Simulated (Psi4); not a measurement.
**Single-point calculation, with input and output: C₇H₁₂**

The run: single-point calculation of C₇H₁₂. Method and program: M06-L/def2-TZVP, RKS (Psi4 1.11).

The run did not end well. The geometry comes from this level: PBE0-D4/def2-TZVP.

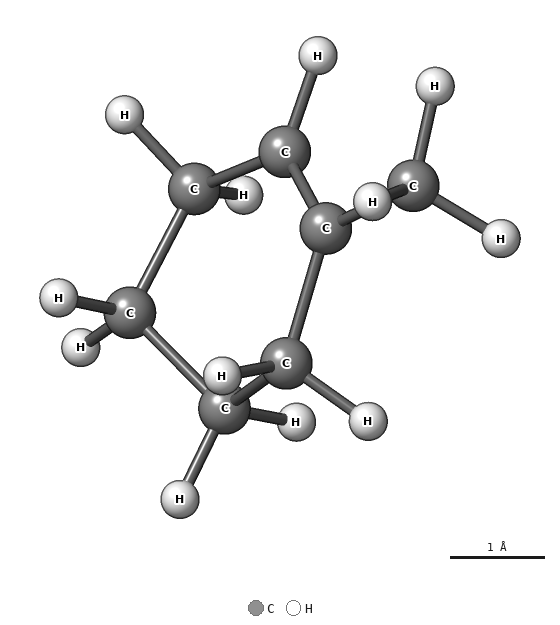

The structure (ball-and-stick view, seen at a tilt).

Input file (run.py):
```python
import psi4

psi4.set_memory('2200 MB')
psi4.set_num_threads(1)
psi4.core.set_output_file('output.dat', False)

molecule = psi4.geometry("""
0 1
C
C 1 1.493801
C 2 1.331996 1 122.28716
C 3 1.496605 2 124.36457 1 -178.06539
C 4 1.521648 3 112.10757 2 13.99341
C 5 1.519632 4 110.45681 3 -44.65843
C 2 1.502221 3 121.66448 4 1.76013
H 1 1.095543 2 111.03863 3 -119.39525
H 1 1.091236 8 108.3338 2 -123.06494
H 1 1.095867 9 108.18326 8 115.03424
H 3 1.087902 2 118.67013 1 1.55218
H 4 1.098947 3 109.48487 11 72.05584
H 4 1.095516 12 105.36627 3 117.65514
H 5 1.0963 6 109.04321 7 -58.90568
H 5 1.0935 14 106.82332 6 119.85039
H 6 1.096262 5 109.05217 15 63.60339
H 6 1.093577 16 106.73485 5 119.84872
H 7 1.099162 2 108.80872 3 -108.56693
H 7 1.0965 18 105.24797 2 116.74679
symmetry c1
no_reorient
no_com
""")

psi4.set_options({
    'basis': 'def2-TZVP',
    'puream': True,
    'e_convergence': 1e-09,
    'd_convergence': 1e-08,
    'scf_type': 'df',
    'dft_radial_points': 99,
    'dft_spherical_points': 590,
})

energy_value, wavefunction = psi4.energy('m06-l', return_wfn=True)
print(f'm06-l energy: {energy_value:.10f} Eh')
for k, v in sorted(psi4.core.scalar_variables().items()):
    print(f'{k:45s} {v:18.10f}')
```

Launch command:
```bash
python run.py
```

The program's output:
```
=> Loading Basis Set <=

    Name: DEF2-TZVP
    Role: ORBITAL
    Keyword: BASIS

         ---------------------------------------------------------
                                   SCF
                              RKS Reference
                        1 Threads,   2098 MiB Core
         ---------------------------------------------------------

  ==> Geometry <==

    Molecular point group: c1
    Full point group: C1

    Geometry (in Angstrom), charge = 0, multiplicity = 1:

       Center              X                  Y                   Z               Mass
    ------------   -----------------  -----------------  -----------------  -----------------
         C            0.019863209392    -0.083849696189    -2.496454464491    12.000000000000
         C            0.019863209392    -0.083849696189    -1.002653464491    12.000000000000
         C            0.019863209392    -1.209894553255    -0.291150601608    12.000000000000
         C           -0.021842250533    -1.264522175997     1.203875486282    12.000000000000
         C           -0.404570994619     0.075231071872     1.815424813140    12.000000000000
         C            0.354722326857     1.204278168474     1.138662136095    12.000000000000
         C            0.015969572047     1.265778120391    -0.342988754850    12.000000000000
         H            0.910731888358     0.418031705828    -2.889751451505     1.007825032230
         H           -0.009938027599    -1.097009530797    -2.900700730406     1.007825032230
         H           -0.844116941516     0.465688030279    -2.886929902533     1.007825032230
         H            0.045718650458    -2.160814572645    -0.818988999694     1.007825032230
         H            0.957084722154    -1.585550331717     1.586403150889     1.007825032230
         H           -0.726484273289    -2.040837791242     1.521631668831     1.007825032230
         H           -1.480610573821     0.238356990894     1.683506472741     1.007825032230
         H           -0.215035325210     0.069441381730     2.892357939898     1.007825032230
         H            1.431051031323     1.032488835154     1.256115605800     1.007825032230
         H            0.134926263435     2.163165835098     1.616296712136     1.007825032230
         H           -0.970727884536     1.728039812728    -0.487554861572     1.007825032230
         H            0.721341500044     1.921923102108    -0.866664662411     1.007825032230

  Running in c1 symmetry.

  Rotational constants: A =      0.15141  B =      0.07626  C =      0.05456 [cm^-1]
  Rotational constants: A =   4539.12916  B =   2286.14960  C =   1635.54216 [MHz]
  Nuclear repulsion =  308.008254807638593

  Charge       = 0
  Multiplicity = 1
  Electrons    = 54
  Nalpha       = 27
  Nbeta        = 27

  ==> Algorithm <==

  SCF Algorithm Type is DF.
  DIIS enabled.
  MOM disabled.
  Fractional occupation disabled.
  Guess Type is SAD.
  Energy threshold   = 1.00e-09
  Density threshold  = 1.00e-08
  Integral threshold = 1.00e-12

  ==> Primary Basis <==

  Basis Set: DEF2-TZVP
    Blend: DEF2-TZVP
    Number of shells: 125
    Number of basis functions: 289
    Number of Cartesian functions: 324
    Spherical Harmonics?: true
    Max angular momentum: 3

  ==> DFT Potential <==

   => LibXC <=

    Version 7.1.2

   => Composite Functional: M06-L <=

    M06-L Meta-GGA XC Functional

    Deriv               =              1
    GGA                 =           TRUE
    Meta                =           TRUE

    Exchange Hybrid     =          FALSE
    MP2 Hybrid          =          FALSE

   => Exchange Functionals <=

    1.0000   XC_MGGA_X_M06_L

   => Correlation Functionals <=

    1.0000   XC_MGGA_C_M06_L

   => LibXC Density Thresholds  <==

    XC_MGGA_C_M06_L:  1.00E-12
    XC_MGGA_X_M06_L:  1.00E-15

   => Molecular Quadrature <=

    Radial Scheme          =       TREUTLER
    Pruning Scheme         =           NONE
    Nuclear Scheme         =       TREUTLER

    Blocking Scheme        =         OCTREE
    BS radius alpha        =              1
    Pruning alpha          =              1
    Radial Points          =             99
    Spherical Points       =            590
    Total Points           =        1023425
    Total Blocks           =           6897
    Max Points             =            256
    Max Functions          =            282
    Weights Tolerance      =       1.00E-15

   => Loading Basis Set <=

    Name: (DEF2-TZVP AUX)
    Role: JKFIT
    Keyword: DF_BASIS_SCF

  ==> Integral Setup <==

  DFHelper Memory: AOs need 0.467 GiB; user supplied 0.467 GiB.
  SCF_SUBTYPE=INCORE selected. In-core MEM_DF algorithm will be used.
  Using in-core AOs.

  ==> MemDFJK: Density-Fitted J/K Matrices <==

    J tasked:                   Yes
    K tasked:                    No
    wK tasked:                   No
    Memory [MiB]:               477
    Algorithm:                 Core
    Schwarz Cutoff:           1E-12
    Mask sparsity (%):       3.4770
    Fitting Condition:        1E-10

   => Auxiliary Basis Set <=

  Basis Set: (DEF2-TZVP AUX)
    Blend: DEF2-UNIVERSAL-JKFIT
    Number of shells: 247
    Number of basis functions: 741
    Number of Cartesian functions: 863
    Spherical Harmonics?: true
    Max angular momentum: 4

  Cached 6.7% of DFT collocation blocks in 1.061 [GiB].

  Minimum eigenvalue in the overlap matrix is 6.4646120384E-05.
  Reciprocal condition number of the overlap matrix is 5.9647775080E-06.
    Using symmetric orthogonalization.

  ==> Pre-Iterations <==

  SCF Guess: Superposition of Atomic Densities via on-the-fly atomic UHF (no occupation information).

   -------------------------
    Irrep   Nso     Nmo
   -------------------------
     A        289     289
   -------------------------
    Total     289     289
   -------------------------

  ==> Iterations <==

                           Total Energy        Delta E     RMS |[F,P]|

   @DF-RKS iter SAD:  -273.33388982160994   -2.73334e+02   0.00000e+00
   @DF-RKS iter   1:  -273.13181847959851    2.02071e-01   4.33582e-03 DIIS/ADIIS
   @DF-RKS iter   2:  -271.54554265572824    1.58628e+00   7.37053e-03 DIIS/ADIIS
   @DF-RKS iter   3:  -273.99375692866880   -2.44821e+00   8.17878e-04 DIIS/ADIIS
   @DF-RKS iter   4:  -274.00659794065547   -1.28410e-02   5.71646e-04 DIIS/ADIIS
   @DF-RKS iter   5:  -274.01730787661694   -1.07099e-02   2.50431e-04 DIIS/ADIIS
   @DF-RKS iter   6:  -274.01947019017183   -2.16231e-03   1.15696e-04 DIIS/ADIIS
```

What the run reported:

```csv
quantity,value
outcome,stopped at the time limit
hardware,"1 thread of Intel Xeon @ 2.50GHz (Skylake/Cascade Lake), 12 GiB of memory available, shared host"
wall time,12 min
peak memory,1.9 GiB
```

The run was cut off by its time limit, so the output is incomplete.
